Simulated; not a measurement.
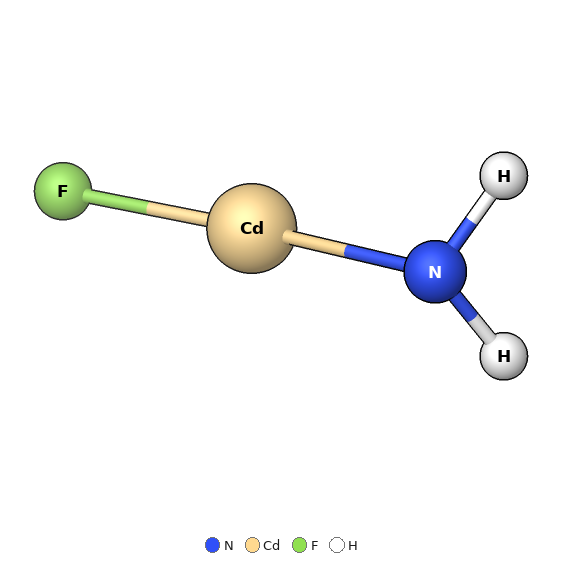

The picture shows the input geometry.

Input file:

```yaml
crystal:
  periodic: [false, false, false]
  atoms:
    - {symbol: N, position_ang: [-0.333383, 0.921974, -0.346301]}
    - {symbol: Cd, position_ang: [0.604673, -0.740252, 0.245397]}
    - {symbol: F, position_ang: [1.652154, -2.274900, 0.787060]}
    - {symbol: H, position_ang: [-0.955619, 0.728621, -1.123765]}
    - {symbol: H, position_ang: [-0.917924, 1.290757, 0.396209]}
basis:
  gaussian: {orbitals: def2-SVP}
hamiltonian: {xc: {name: BLYP}}
md: {timestep: 2 fs, n_steps: 50, ensemble: nvt_nose_hoover, temperature: 1500, initial_velocities: maxwell_boltzmann, seed: 21}
```

Command:

```sh
dft run in.yaml --threads 2 --pin off --events-out ev --progress --plain --max-ram 32768MiB --backend cpu
```

Output (its end):

```
mean field -8798.09759497 eV, -323.3241230503 hartree, gradient 1.5e-5 eV, S^2 0.000000; 1 other end points of the search recorded, 0 dependent functions left out
the calculation of the forces begins
reference -8798.09788822 eV, -323.3241338273 hartree; 19, 19 occupied and 50, 50 virtual orbitals, 744 factors
md step    50: t =   100.00 fs  T =  1417.4 K  F+E_penalty+E_count = -8798.09759497 eV  E_kin = 0.549657 eV  conserved = -8797.72269283 eV  (28 SCF iters)
Total energy: -8798.09788822 eV, -323.3241338273 hartree
Atom 0 at    -0.604680     0.819574    -0.236752 Å, force    -0.030324    -0.277972    -1.889534 eV/Å
Atom 1 at     0.637498    -0.717673     0.224756 Å, force     0.659657    -0.907230     0.872151 eV/Å
Atom 2 at     1.587837    -2.373597     0.854581 Å, force    -0.444503     0.808532    -0.411550 eV/Å
Atom 3 at    -0.257480     1.038319    -1.202659 Å, force    -0.692137    -1.039714    -0.678841 eV/Å
Atom 4 at    -0.294593     1.746185    -0.017829 Å, force     0.507307     1.416383     2.107773 eV/Å
Dipole moment:    -0.012130     0.561413    -0.298416 e Å
```

The run converged.

The calculation behind this (5 atoms in its input) took 59 s of wall time on 2 threads (processor not recorded). The program was a development build.
